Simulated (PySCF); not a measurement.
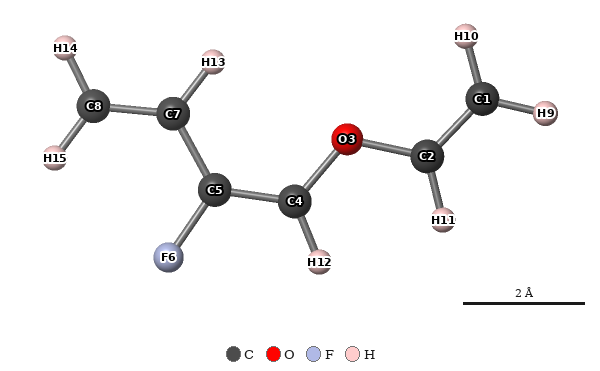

Figure 1. The input geometry (ball-and-stick view, seen on its broad side; atoms are numbered from 1 in the order of the input). Bond lengths as drawn: C–C 1.32 to 1.44 Å, C–F 1.36 Å, C–H 1.07 to 1.09 Å and C–O 1.35 to 1.36 Å.

## Run report: C6H7FO, excited-state calculation

System: C6H7FO.
Method: TDA B3LYP/6-31++G**, vertical, gas phase, core orbitals frozen in the response (PySCF 2.14.0).

Some settings of this run were made unusual or wrong on purpose. The geometry comes from this level: GFN2-xTB.

Log:
```
damping 2.00 in the first 6 cycles
final grid: 127664 points
cycle   1  E = -407.7633370025  dE =  1.209e+00  |g| = 6.580e-01  |ddm| = 8.627e+00
cycle   2  E = -406.4817255399  dE =  1.282e+00  |g| = 2.445e+00  |ddm| = 5.327e+00
cycle   3  E = -387.8345214009  dE =  1.865e+01  |g| = 7.956e+00  |ddm| = 3.844e+01
cycle   4  E = -302.1571203281  dE =  8.568e+01  |g| = 1.317e+01  |ddm| = 3.388e+02
cycle   5  E = -25.7676986387  dE =  2.764e+02  |g| = 1.246e+01  |ddm| = 1.182e+03
cycle   6  E = -108.4458153620  dE = -8.268e+01  |g| = 1.806e+01  |ddm| = 1.382e+03
cycle   7  E = -89.7719230491  dE =  1.867e+01  |g| = 1.757e+01  |ddm| = 5.744e+02
cycle   8  E = -319.9985131183  dE = -2.302e+02  |g| = 1.082e+01  |ddm| = 1.530e+04
cycle   9  E = -354.2249530596  dE = -3.423e+01  |g| = 1.070e+01  |ddm| = 1.556e+04
cycle  10  E = -393.8302723030  dE = -3.961e+01  |g| = 5.931e+00  |ddm| = 3.848e+02
cycle  11  E = -405.2111903629  dE = -1.138e+01  |g| = 3.383e+00  |ddm| = 4.525e+02
cycle  12  E = -407.5425129592  dE = -2.331e+00  |g| = 1.109e+00  |ddm| = 1.041e+01
cycle  13  E = -407.6699032567  dE = -1.274e-01  |g| = 9.183e-01  |ddm| = 6.872e+00
cycle  14  E = -407.8302895162  dE = -1.604e-01  |g| = 3.124e-01  |ddm| = 2.211e+00
cycle  15  E = -407.8517833295  dE = -2.149e-02  |g| = 1.177e-01  |ddm| = 1.211e+00
cycle  16  E = -407.8554384480  dE = -3.655e-03  |g| = 3.209e-02  |ddm| = 3.001e-01
cycle  17  E = -407.8556319725  dE = -1.935e-04  |g| = 1.186e-02  |ddm| = 7.996e-02
cycle  18  E = -407.8556672561  dE = -3.528e-05  |g| = 3.846e-03  |ddm| = 5.415e-02
cycle  19  E = -407.8556708534  dE = -3.597e-06  |g| = 1.192e-03  |ddm| = 1.294e-02
cycle  20  E = -407.8556711850  dE = -3.316e-07  |g| = 2.568e-04  |ddm| = 3.164e-03
cycle  21  E = -407.8556711961  dE = -1.108e-08  |g| = 1.497e-04  |ddm| = 1.235e-03
cycle  22  E = -407.8556712019  dE = -5.755e-09  |g| = 4.084e-05  |ddm| = 4.719e-04
cycle  23  E = -407.8556712023  dE = -4.702e-10  |g| = 1.004e-05  |ddm| = 2.329e-04
converged SCF energy = -407.8556712023

Static polarisability (au): isotropic 91.155, principal 49.376 73.319 150.769

Singlet excitations
state   eV       nm        f      main configurations
  1   4.8109    257.7   0.65933   H->L 0.83, H-1->L 0.12
  2   5.0509    245.5   0.01555   H->L+1 0.97
  3   5.2085    238.0   0.00639   H->L+3 0.97
  4   5.3488    231.8   0.16261   H->L+2 0.91
  5   5.4744    226.5   0.00824   H->L+4 0.96
  6   5.9195    209.5   0.00506   H->L+5 0.94

Triplet excitations (Tamm-Dancoff, eV): 2.8458 4.0956 4.8410 5.0254 5.1576
```

This output came from the following input.

Input:
```
{"job": {"kind": "uv", "xc": "B3LYP", "basis": "6-31++G**", "nstates": 6, "ntriplets": 5, "tda": true, "scf": {"damp": 2.0, "max_cycle": 80}}, "charge": 0, "multiplicity": 1}
C      3.302140     0.388426     0.199531
C      2.285173    -0.458295     0.195268
O      0.999442    -0.029523     0.097357
C      0.016940    -0.956137     0.101043
C     -1.278284    -0.618730     0.007929
F     -2.167402    -1.645685     0.023668
C     -1.820298     0.711831    -0.106530
C     -3.118850     0.983373    -0.197805
H      4.310916     0.032990     0.277604
H      3.144937     1.448778     0.125583
H      2.420876    -1.532866     0.268897
H      0.307033    -1.998224     0.182392
H     -1.070895     1.489471    -0.112595
H     -3.478732     1.993047    -0.281775
H     -3.857409     0.199531    -0.191034
```

The first line tells a small driver script what to run in PySCF; the rest is the geometry in Å.

Run as:
```bash
OMP_NUM_THREADS=1 python <driver script> task.json out
```

Outcome:

```csv
quantity,value
outcome,converged
total energy,−407.855671 hartree
HOMO,−5.92 eV
LUMO,−1.19 eV
dipole moment,1.52 D
mean polarisability,91.15 a.u.
lowest singlet excitation,4.81 eV
hardware,"1 CPU thread, shared host"
wall time,35 s
peak memory,0.8 GiB
```

What went wrong:

Some settings of this run were drawn to be unusual or wrong. It converged; results that depend on the unusual settings are not reference values.

Hardware used: one thread of Intel Xeon Platinum 8488C. The machine was shared with other jobs.
